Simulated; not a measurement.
# Mg$_{3}$GeN: geometry relaxation (part 1 of 2)

System: Mg$_{3}$GeN (5 atoms in the cell).
Method: DFT PBE, scalar-relativistic, plane waves, PAW, no spin polarisation.

The structure was made by a generator, so it may or may not be a known phase. Figures and captions count atoms from 1; the log counts them from 0 in places.

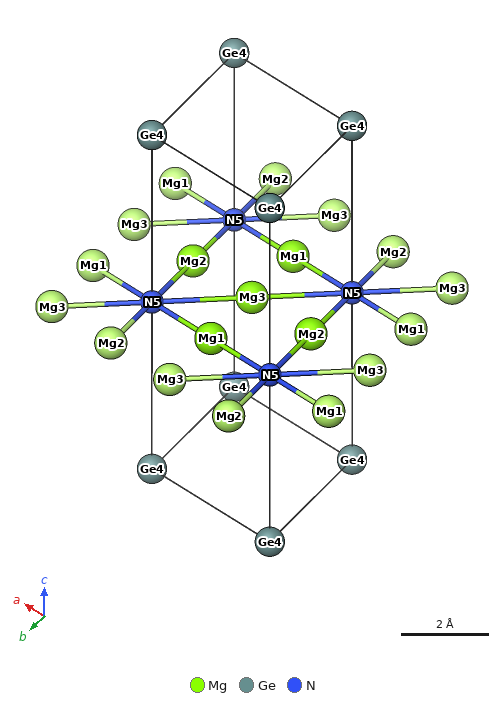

**Figure 1.** The input geometry (ball-and-stick view of the cell of the calculation, seen at an oblique angle; neighbours outside the cell are drawn fainter; atoms are numbered from 1 in the order of the input).

The input:
```yaml
crystal:
  lattice:
    - [4.66704706, 0.0, 0.0]
    - [-2.33352353, 4.04178132, 0.0]
    - [0.0, 0.0, 8.65822706]
  atoms:
    - { symbol: Mg, position: [0.5, 0.0, 0.5] }
    - { symbol: Mg, position: [0.0, 0.5, 0.5] }
    - { symbol: Mg, position: [0.5, 0.5, 0.5] }
    - { symbol: Ge, position: [0.0, 0.0, 0.0] }
    - { symbol: "N", position: [0.0, 0.0, 0.5] }
basis:
  ecutwfc: 420
kpoints:
  mp_grid: { grid: [6, 6, 2] }
hamiltonian:
  xc: pbe
scf:
  occupations: { method: gaussian, width: 0.1 }
  lower_state_search: "off"
output:
  forces: true
  stress: true
  eigenvalues: true
relax:
  adjacent_minimum: "off"
  f_tol: 0.04
  max_steps: 70
  cell: { stress_tol: 0.4 }
```

Hardware: 1 thread of Arm Neoverse V2, 112 GiB of memory available, shared host.

Command:
```bash
dft run input.yaml --threads 1 --pin off --max-ram 2560MiB --backend cpu --events-out ev --progress --plain --runs-dir out
```

Output:
```
Engine: dft, aarch64-unknown-linux-gnu
Pseudopotentials: kind: paw
Pseudopotential: Mg, paw, valence charge 10, recommended cutoff 420 eV (normal), Mg.paw
Pseudopotential: Ge, paw, valence charge 14, recommended cutoff 420 eV (normal), Ge.paw
Pseudopotential: N, paw, valence charge 5, recommended cutoff 420 eV (normal), N.paw
Functional definition: PBE
  parameter kappa = 0.804
  parameter beta = 0.06672455060314922
  exchange = pbe_x(kappa = kappa, mu = beta*pi^2/3)
  correlation = pbe_c(beta = beta)
Crystal: 5 atoms, lattice volume = 163.322 Å³
Basis set: ecut = 420 eV, 3203 PW (Γ), exchange–correlation on 64×64×120 points (8 copies of the dense FFT grid, shifted against one another)
Bands: 30, of which v1, the nominal top of the filled ones, is band 25 counted from 1 (24 counted from 0)
Symmetry: 24 space group operations
Space group: P6/mmm (ITA 191), of the structure as read, at distance tolerance 5.5e-5 Å
k-points: 14 of 72
Non-local potential: Mg, projectors of the file, l = 0: 3, l = 1: 2, l = 2: 1
Non-local potential: Ge, projectors of the file, l = 0: 2, l = 1: 2, l = 2: 3, l = 3: 1
Non-local potential: N, projectors of the file, l = 0: 2, l = 1: 2, l = 2: 1
PAW form: soft (Blöchl's): semilocal exchange-correlation on the pseudo side does not see the compensation charge
PAW one-centre angular grid: Mg, 110 points (default); XC on 64 Gauss nodes
PAW one-centre angular grid: Ge, 590 points (default); XC on 64 Gauss nodes
PAW one-centre angular grid: N, 110 points (default); XC on 64 Gauss nodes
Initial density: superposition of atomic densities (neutral atoms: chi_scale 0, normalization atom), corrected by the library's trained network
Initial wavefunctions: pseudopotential atomic-orbital guess
Functional: x = pbe(κ = 0.804, μ = 0.2195149727645171), c = pbe(β = 0.06672455060314922)
SCF iter   1: F=—  HF=-10441.635680 eV  |F-HF|=—  |Δ(HF+E_count)|=         —  Δρ=7.03e-3  dr2=1.72e-1  ethr=1.77e-3  ⟨swp⟩=6.9  Hψ=1894  notcnv=0
preconditioner: auto → LDOS  [metal: Δε(μ)=0.033 eV  Ē_g=4.860 eV  σ=0.100 eV  W_gap=0.18  n_scr=36 (ndim 8)  ℏωp=10.5 eV  f_vac=0.210  D(μ)=6.62/eV (n_scr^D=54)  β→1.0]
SCF iter   2: F=—  HF=-10441.617498 eV  |F-HF|=—  |Δ(HF+E_count)|=   1.82e-2  Δρ=3.73e-3  dr2=4.26e-2  ethr=3.50e-4  ⟨swp⟩=1.6  Hψ=545  notcnv=0  defer=1
SCF iter   3: F=—  HF=-10441.616696 eV  |F-HF|=—  |Δ(HF+E_count)|=   8.01e-4  Δρ=1.79e-3  dr2=9.56e-3  ethr=8.69e-5  ⟨swp⟩=1.1  Hψ=417  notcnv=0  defer=1
SCF iter   4: F=—  HF=-10441.616096 eV  |F-HF|=—  |Δ(HF+E_count)|=   6.00e-4  Δρ=5.82e-4  dr2=1.27e-3  ethr=1.95e-5  ⟨swp⟩=2.1  Hψ=487  notcnv=0  defer=1
SCF iter   5: F=—  HF=-10441.616130 eV  |F-HF|=—  |Δ(HF+E_count)|=   3.38e-5  Δρ=4.07e-4  dr2=2.98e-4  ethr=2.59e-6  ⟨swp⟩=2.0  Hψ=529  notcnv=0  defer=1
SCF iter   6: F=—  HF=-10441.616119 eV  |F-HF|=—  |Δ(HF+E_count)|=   1.03e-5  Δρ=2.68e-4  dr2=1.01e-4  ethr=6.08e-7  ⟨swp⟩=2.0  Hψ=550  notcnv=0  defer=1
SCF iter   7: F=—  HF=-10441.616116 eV  |F-HF|=—  |Δ(HF+E_count)|=   2.99e-6  Δρ=1.11e-4  dr2=1.27e-5  ethr=2.06e-7  ⟨swp⟩=2.0  Hψ=567  notcnv=0  defer=1
SCF iter   8: F=—  HF=-10441.616134 eV  |F-HF|=—  |Δ(HF+E_count)|=   1.75e-5  Δρ=2.60e-5  dr2=4.83e-7  ethr=2.60e-8  ⟨swp⟩=2.0  Hψ=487  notcnv=0  defer=1
SCF iter   9: F=-10441.616134 eV  HF=-10441.616134 eV  |F-HF|=7.14e-8  |Δ(HF+E_count)|=   4.75e-7  Δρ=8.56e-6  dr2=5.15e-8  ethr=2.04e-10  ⟨swp⟩=6.6  Hψ=1676  notcnv=0
SCF 1 converged in 9 iterations: F = -10441.616134 eV  dr2 = 5.15e-8
  greatest PAW one-centre occupation: 1.000 electrons in one spin orbital (limit 2), on the Mg atom at site 2 (counted from 0), in its partial waves of l = 1
relax step   1: F+E_penalty+E_count = -10441.61613423 eV  Δ(F+E_penalty+E_count) = +0.000e0 eV  max|allowed force component| = 3.409e-30 eV/Å  Δτ_max = 0.0000 Å  P = +6.740 GPa  Ω = 163.322 Å³  (9 SCF iters, dr2 threshold 1.00e-7 eV, accepted)
Crystal: 5 atoms, lattice volume = 169.612 Å³
Basis set: ecut = 420 eV, 3249 PW (Γ), exchange–correlation on 64×64×120 points (8 copies of the dense FFT grid, shifted against one another)
Initial density: handed on by an earlier stage of this run
Initial wavefunctions: those handed on with the density
iter 1 solved again at ethr=9.01e-4 eV; its pass at ethr=3.10e-3 eV (dr2=4.42e-1 eV) is discarded
SCF iter   1: F=—  HF=-10442.458106 eV  |F-HF|=—  |Δ(HF+E_count)|=         —  Δρ=1.07e-2  dr2=4.42e-1  ethr=9.01e-4  ⟨swp⟩=1.0  Hψ=2110  notcnv=0
preconditioner: auto → LDOS  [metal: Δε(μ)=0.052 eV  Ē_g=4.665 eV  σ=0.100 eV  W_gap=0.28  n_scr=34 (ndim 8)  ℏωp=10.3 eV  f_vac=0.192  D(μ)=5.87/eV (n_scr^D=36)  β→1.0]
SCF iter   2: F=—  HF=-10442.420616 eV  |F-HF|=—  |Δ(HF+E_count)|=   3.75e-2  Δρ=4.10e-3  dr2=1.76e-2  ethr=9.01e-4  ⟨swp⟩=2.0  Hψ=549  notcnv=0
SCF iter   3: F=—  HF=-10442.425797 eV  |F-HF|=—  |Δ(HF+E_count)|=   5.18e-3  Δρ=2.19e-3  dr2=1.39e-2  ethr=3.58e-5  ⟨swp⟩=2.0  Hψ=550  notcnv=0
SCF iter   4: F=—  HF=-10442.425041 eV  |F-HF|=—  |Δ(HF+E_count)|=   7.56e-4  Δρ=7.97e-4  dr2=1.72e-3  ethr=2.84e-5  ⟨swp⟩=1.5  Hψ=477  notcnv=0
SCF iter   5: F=—  HF=-10442.424963 eV  |F-HF|=—  |Δ(HF+E_count)|=   7.79e-5  Δρ=2.89e-4  dr2=1.92e-4  ethr=3.52e-6  ⟨swp⟩=2.0  Hψ=591  notcnv=0  defer=1
SCF iter   6: F=—  HF=-10442.424813 eV  |F-HF|=—  |Δ(HF+E_count)|=   1.50e-4  Δρ=8.19e-5  dr2=9.65e-6  ethr=3.93e-7  ⟨swp⟩=2.0  Hψ=586  notcnv=0  defer=1
SCF iter   7: F=—  HF=-10442.424820 eV  |F-HF|=—  |Δ(HF+E_count)|=   7.09e-6  Δρ=3.88e-5  dr2=1.42e-6  ethr=1.97e-8  ⟨swp⟩=2.0  Hψ=546  notcnv=0  defer=1
SCF iter   8: F=-10442.424821 eV  HF=-10442.424821 eV  |F-HF|=2.48e-7  |Δ(HF+E_count)|=   8.63e-7  Δρ=1.80e-5  dr2=1.95e-7  ethr=1.02e-9  ⟨swp⟩=6.2  Hψ=1644  notcnv=0
SCF 2 converged in 8 iterations: F = -10442.424821 eV  dr2 = 1.95e-7
  greatest PAW one-centre occupation: 1.000 electrons in one spin orbital (limit 2), on the Mg atom at site 1 (counted from 0), in its partial waves of l = 0
relax step   2: F+E_penalty+E_count = -10442.42482095 eV  Δ(F+E_penalty+E_count) = -8.087e-1 eV  max|allowed force component| = 1.352e-29 eV/Å  Δτ_max = 0.0000 Å  P = +3.463 GPa  Ω = 169.612 Å³  energy of the carried Pulay correction = -2.517e-3 eV  (8 SCF iters, dr2 threshold 5.00e-7 eV, accepted)
[... from here on the SCF iterations and repeated set-up lines of each step are left out, up to the last step ...]
SCF 3 converged in 7 iterations: F = -10442.995341 eV  dr2 = 4.11e-7
relax step   3: F+E_penalty+E_count = -10442.99534086 eV  Δ(F+E_penalty+E_count) = -5.705e-1 eV  max|allowed force component| = 1.065e-29 eV/Å  Δτ_max = 0.0000 Å  P = +0.934 GPa  Ω = 172.199 Å³  energy of the carried Pulay correction = -3.629e-3 eV  (7 SCF iters, dr2 threshold 5.00e-7 eV, accepted)
SCF 4 converged in 6 iterations: F = -10443.354628 eV  dr2 = 2.96e-7
relax step   4: F+E_penalty+E_count = -10443.35462757 eV  Δ(F+E_penalty+E_count) = -3.593e-1 eV  max|allowed force component| = 1.734e-29 eV/Å  Δτ_max = 0.0000 Å  P = -0.403 GPa  Ω = 169.152 Å³  energy of the carried Pulay correction = -2.631e-3 eV  (6 SCF iters, dr2 threshold 5.00e-7 eV, accepted)
SCF 5 converged in 7 iterations: F = -10443.684018 eV  dr2 = 1.58e-7
relax step   5: F+E_penalty+E_count = -10443.68401780 eV  Δ(F+E_penalty+E_count) = -3.294e-1 eV  max|allowed force component| = 1.678e-29 eV/Å  Δτ_max = 0.0000 Å  P = -1.186 GPa  Ω = 162.870 Å³  energy of the carried Pulay correction = -3.492e-4 eV  (7 SCF iters, dr2 threshold 5.00e-7 eV, accepted)
SCF 6 converged in 7 iterations: F = -10444.040534 eV  dr2 = 1.72e-7
relax step   6: F+E_penalty+E_count = -10444.04053353 eV  Δ(F+E_penalty+E_count) = -3.565e-1 eV  max|allowed force component| = 4.765e-29 eV/Å  Δτ_max = 0.0000 Å  P = -1.779 GPa  Ω = 155.240 Å³  energy of the carried Pulay correction = +2.582e-3 eV  (7 SCF iters, dr2 threshold 5.00e-7 eV, accepted)
SCF 7 converged in 7 iterations: F = -10444.441058 eV  dr2 = 6.44e-8
relax step   7: F+E_penalty+E_count = -10444.44105828 eV  Δ(F+E_penalty+E_count) = -4.005e-1 eV  max|allowed force component| = 1.070e-29 eV/Å  Δτ_max = 0.0000 Å  P = -2.190 GPa  Ω = 146.786 Å³  energy of the carried Pulay correction = +6.022e-3 eV  (7 SCF iters, dr2 threshold 5.00e-7 eV, accepted)
SCF 8 converged in 9 iterations: F = -10444.875316 eV  dr2 = 7.03e-9
relax step   8: F+E_penalty+E_count = -10444.87531634 eV  Δ(F+E_penalty+E_count) = -4.343e-1 eV  max|allowed force component| = 2.814e-30 eV/Å  Δτ_max = 0.0000 Å  P = -2.298 GPa  Ω = 137.910 Å³  energy of the carried Pulay correction = +9.859e-3 eV  (9 SCF iters, dr2 threshold 5.00e-7 eV, accepted)
SCF 9 converged in 7 iterations: F = -10445.361325 eV  dr2 = 7.06e-8
relax step   9: F+E_penalty+E_count = -10445.36132488 eV  Δ(F+E_penalty+E_count) = -4.860e-1 eV  max|allowed force component| = 6.732e-30 eV/Å  Δτ_max = 0.0000 Å  P = -2.160 GPa  Ω = 128.913 Å³  energy of the carried Pulay correction = +1.400e-2 eV  (7 SCF iters, dr2 threshold 5.00e-7 eV, accepted)
SCF 10 converged in 11 iterations: F = -10446.028623 eV  dr2 = 1.97e-8
relax step  10: F+E_penalty+E_count = -10446.02862345 eV  Δ(F+E_penalty+E_count) = -6.673e-1 eV  max|allowed force component| = 1.444e-29 eV/Å  Δτ_max = 0.0000 Å  P = -2.385 GPa  Ω = 120.046 Å³  energy of the carried Pulay correction = +1.834e-2 eV  (11 SCF iters, dr2 threshold 5.00e-7 eV, accepted)
SCF 11 converged in 10 iterations: F = -10447.008665 eV  dr2 = 1.09e-8
relax step  11: F+E_penalty+E_count = -10447.00866528 eV  Δ(F+E_penalty+E_count) = -9.800e-1 eV  max|allowed force component| = 1.436e-29 eV/Å  Δτ_max = 0.0000 Å  P = -2.827 GPa  Ω = 111.309 Å³  energy of the carried Pulay correction = +2.290e-2 eV  (10 SCF iters, dr2 threshold 5.00e-7 eV, accepted)
SCF 12 converged in 7 iterations: F = -10448.108043 eV  dr2 = 1.11e-7
relax step  12: F+E_penalty+E_count = -10448.10804278 eV  Δ(F+E_penalty+E_count) = -1.099e0 eV  max|allowed force component| = 1.052e-29 eV/Å  Δτ_max = 0.0000 Å  P = -1.093 GPa  Ω = 102.355 Å³  energy of the carried Pulay correction = +2.789e-2 eV  (7 SCF iters, dr2 threshold 5.00e-7 eV, accepted)
SCF 13 converged in 7 iterations: F = -10448.473728 eV  dr2 = 1.02e-7
relax step  13: F+E_penalty+E_count = -10448.47372785 eV  Δ(F+E_penalty+E_count) = -3.657e-1 eV  max|allowed force component| = 1.336e-28 eV/Å  Δτ_max = 0.0000 Å  P = +5.824 GPa  Ω = 93.414 Å³  energy of the carried Pulay correction = +3.321e-2 eV  (7 SCF iters, dr2 threshold 5.00e-7 eV, accepted)
SCF 14 converged in 7 iterations: F = -10448.547638 eV  dr2 = 3.01e-8
relax step  14: F+E_penalty+E_count = -10448.54763817 eV  Δ(F+E_penalty+E_count) = -7.391e-2 eV  max|allowed force component| = 2.409e-29 eV/Å  Δτ_max = 0.0000 Å  P = -2.938 GPa  Ω = 105.692 Å³  energy of the carried Pulay correction = +2.581e-2 eV  (7 SCF iters, dr2 threshold 5.00e-7 eV, accepted)
SCF 15 converged in 6 iterations: F = -10448.595802 eV  dr2 = 8.01e-8
relax step  15: F+E_penalty+E_count = -10448.59580191 eV  Δ(F+E_penalty+E_count) = -4.816e-2 eV  max|allowed force component| = 3.034e-29 eV/Å  Δτ_max = 0.0000 Å  P = -0.238 GPa  Ω = 101.053 Å³  energy of the carried Pulay correction = +2.854e-2 eV  (6 SCF iters, dr2 threshold 5.00e-7 eV, accepted)
SCF 16 converged in 6 iterations: F = -10448.597058 eV  dr2 = 9.82e-10
relax step  16: F+E_penalty+E_count = -10448.59705777 eV  Δ(F+E_penalty+E_count) = -1.256e-3 eV  max|allowed force component| = 1.620e-29 eV/Å  Δτ_max = 0.0000 Å  P = -0.003 GPa  Ω = 100.769 Å³  energy of the carried Pulay correction = +2.870e-2 eV  (6 SCF iters, dr2 threshold 5.00e-7 eV, accepted)
SCF 17 converged in 7 iterations: F = -10448.710129 eV  dr2 = 2.41e-9
relax step  17: F+E_penalty+E_count = -10448.71012915 eV  Δ(F+E_penalty+E_count) = -1.131e-1 eV  max|allowed force component| = 3.366e-30 eV/Å  Δτ_max = 0.0000 Å  P = +1.270 GPa  Ω = 100.769 Å³  stress off target by 1.94e0 GPa  SCF on the basis re-selected at this cell (its energy is not comparable with the rows above)  (7 SCF iters)
SCF 18 converged in 6 iterations: F = -10448.725107 eV  dr2 = 1.67e-8
relax step  18: F+E_penalty+E_count = -10448.72510723 eV  Δ(F+E_penalty+E_count) = -1.498e-2 eV  max|allowed force component| = 1.136e-29 eV/Å  Δτ_max = 0.0000 Å  P = +0.322 GPa  Ω = 102.862 Å³  energy of the carried Pulay correction = -1.287e-3 eV  (6 SCF iters, dr2 threshold 5.00e-7 eV, accepted)
SCF 19 converged in 6 iterations: F = -10448.725753 eV  dr2 = 1.98e-9
relax step  19: F+E_penalty+E_count = -10448.72575346 eV  Δ(F+E_penalty+E_count) = -6.462e-4 eV  max|allowed force component| = 1.927e-29 eV/Å  Δτ_max = 0.0000 Å  P = +0.015 GPa  Ω = 103.567 Å³  energy of the carried Pulay correction = -1.713e-3 eV  (6 SCF iters, dr2 threshold 5.00e-7 eV, accepted)
iter 1 solved again at ethr=3.78e-8 eV; its pass at ethr=3.10e-3 eV (dr2=1.85e-5 eV) is discarded
SCF iter   1: F=—  HF=-10448.725369 eV  |F-HF|=—  |Δ(HF+E_count)|=         —  Δρ=5.02e-4  dr2=7.07e-6  ethr=3.78e-8  ⟨swp⟩=3.2  Hψ=2850  notcnv=0
preconditioner: auto → Resta (q_TF=auto, 2.408 Å⁻¹)  ε∞=5.0  [insulator: Δε(μ)=0.134 eV  Ē_g=6.587 eV  σ=0.100 eV  W_gap=0.65  n_scr=26 (ndim 8)  ℏωp=13.2 eV  f_vac=0.000  D(μ)=1.54/eV (n_scr^D=6)  ε∞_Penn≈5.0]
SCF iter   2: F=—  HF=-10448.727166 eV  |F-HF|=—  |Δ(HF+E_count)|=   1.80e-3  Δρ=2.53e-4  dr2=1.56e-6  ethr=1.44e-8  ⟨swp⟩=2.0  Hψ=492  notcnv=0
SCF iter   3: F=—  HF=-10448.727749 eV  |F-HF|=—  |Δ(HF+E_count)|=   5.82e-4  Δρ=1.82e-5  dr2=2.33e-8  ethr=3.18e-9  ⟨swp⟩=2.0  Hψ=541  notcnv=0
SCF iter   4: F=—  HF=-10448.727752 eV  |F-HF|=—  |Δ(HF+E_count)|=   2.81e-6  Δρ=2.26e-6  dr2=3.23e-9  ethr=4.76e-11  ⟨swp⟩=2.2  Hψ=597  notcnv=0
iter 5 did not close the SCF: its close was put off for the readings that it lacked (scf_convergence_deferred on its scf_iter line)
SCF iter   5: F=-10448.727752 eV  HF=-10448.727752 eV  |F-HF|=1.62e-10  |Δ(HF+E_count)|=  3.55e-10  Δρ=5.93e-7  dr2=6.05e-10  ethr=6.59e-12  ⟨swp⟩=2.0  Hψ=580  notcnv=0
SCF iter   6: F=-10448.727752 eV  HF=-10448.727752 eV  |F-HF|=2.36e-11  |Δ(HF+E_count)|=  2.44e-10  Δρ=1.52e-7  dr2=3.72e-11  ethr=1.23e-12  ⟨swp⟩=2.3  Hψ=1253  notcnv=0
SCF 20 converged in 6 iterations: F = -10448.727752 eV  dr2 = 3.72e-11
relax step  20: F+E_penalty+E_count = -10448.72775155 eV  Δ(F+E_penalty+E_count) = -1.998e-3 eV  max|allowed force component| = 1.106e-29 eV/Å  Δτ_max = 0.0000 Å  P = +0.044 GPa  Ω = 103.567 Å³  stress off target by 5.80e-2 GPa  SCF on the basis re-selected at this cell (its energy is not comparable with the rows above)  (6 SCF iters)
```

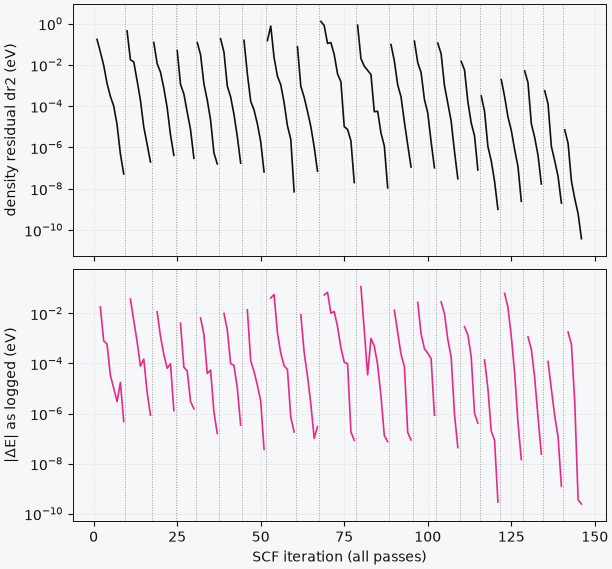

**Figure 2.** Convergence of the self-consistent field: density residual dr2 and size of the energy change against the SCF iteration. The dotted lines part the SCF passes of the relaxation: geometry steps, rejected trials and re-solves on a re-selected basis. The 20 passes take 6 to 11 iterations each, 146 in all.

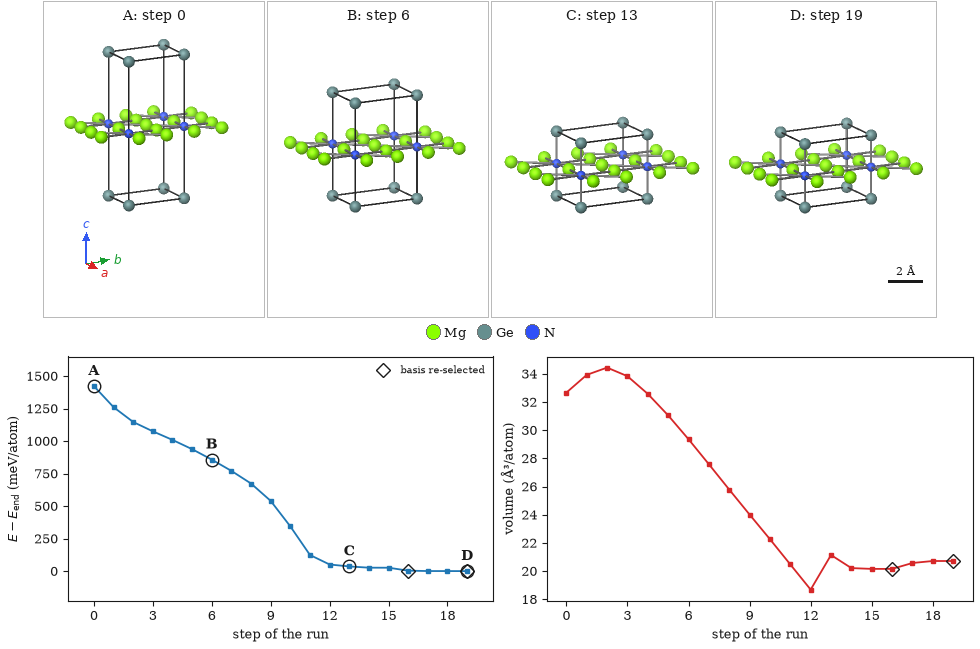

**Figure 3.** Frames of the relaxation (ball-and-stick view of the cell of the calculation, with bonded neighbours outside it, seen slightly off an axis) above the curves, on which the letters mark them (the first geometry is step 0 here and step 1 in the log).

The PBE cell relaxation behind this (5 atoms in its input) took 79 s of wall time on one thread of Arm Neoverse V2. The machine was shared, so the time is rough. The program was a development build.
